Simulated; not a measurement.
# Layer-resolved density of states of Sr/Fe(110)

The density of states of Sr/Fe(110), projected onto the atoms of each layer (RPBE, 7 × 7 k-points in the plane). Symbols along the top name the layers, the dashed line is the Fermi level. The brightest or darkest 1 % of values share one colour.

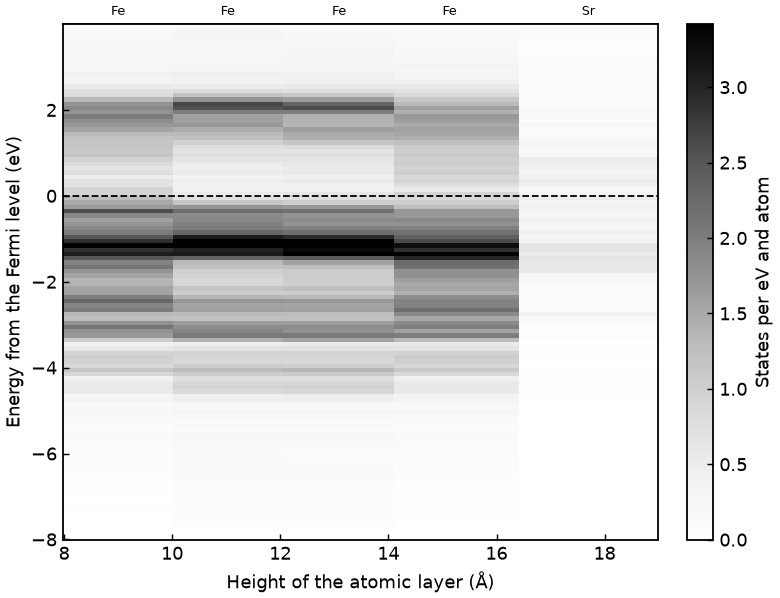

The filled Sr states in this window gather around −1.4 eV: 58 % of them lie within 0.75 eV of it. Within 1 eV of the Fermi level the Fe layers at 9.0 and 15.1 Å have the most states, 1.34 per eV and atom, and the Sr layer at 17.7 Å (one atom a cell, where full layers have four) the fewest, 0.37. There is one Sr atom to 23.3 Å² of surface. Sr sits on the upper face alone, on top of metal atoms; whether it would rather sit elsewhere isn't told here. The lower face is bare.

Unless a measurement is named, the values are calculated.

Cost of the run (relaxation of atoms and DOS, RPBE, spin-polarised, SrFe16, 17 atoms, k-mesh 7×7×1, cutoff 420 eV): 31 min of wall time on 4 threads of Arm Neoverse V1, shared host.
